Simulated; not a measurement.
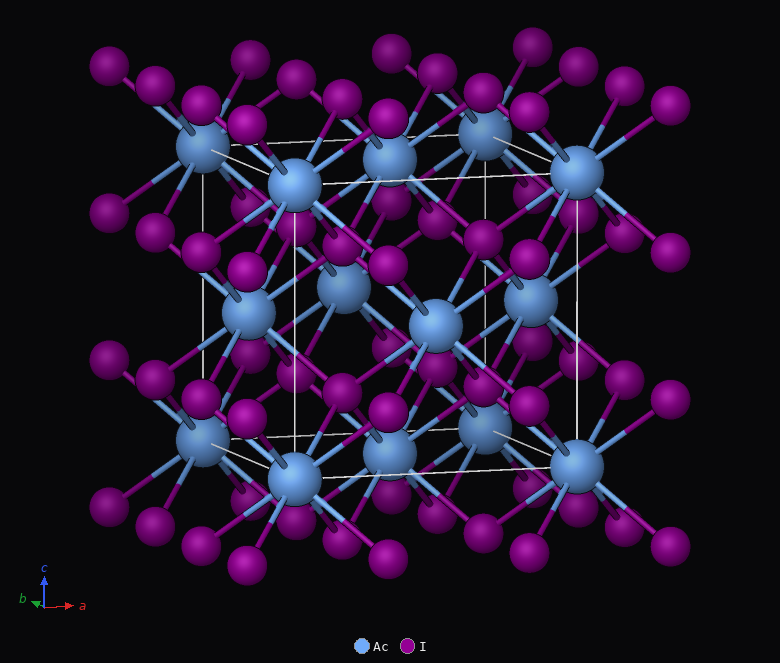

System AcI₂ (space group Fm-3m, No. 225); source of the atomic positions: the input geometry of an electronic-structure calculation (not necessarily at equilibrium); the starting structure was generated, so it need not be a known form of this composition.

Bonds are taken as Ac–I below 4 Å. Simplification: prune 0- and 1-connected atoms, fold 2-connected ones into links.

What kind of net remains, and which atoms are its nodes?

Answer. A binodal (4,8)-connected, three-periodic net: I is a 4-connected node; Ac is an 8-connected node, in the ratio 2:1.

Which named net is it?

Answer. It is the flu net, known from fluorite.

Is the net interpenetrated?

Answer. It is a single net, without interpenetration.

How many nodes does the smallest cycle have?

Answer. Four.

The simplified net, drawn on the atoms' positions. Nodes are coloured by element. Edges to nodes outside the piece are drawn as stubs.

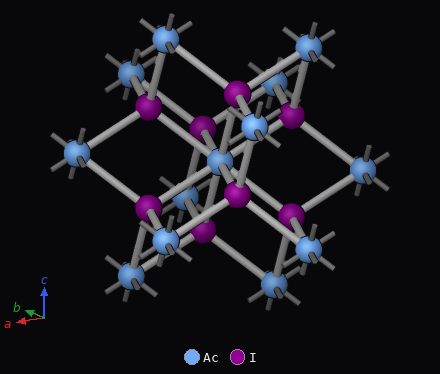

Time and hardware: a run of the PBEsol single point behind this (3 atoms in its input) needed 12 s (wall time) on 4 threads (processor not recorded). The program was a development build.
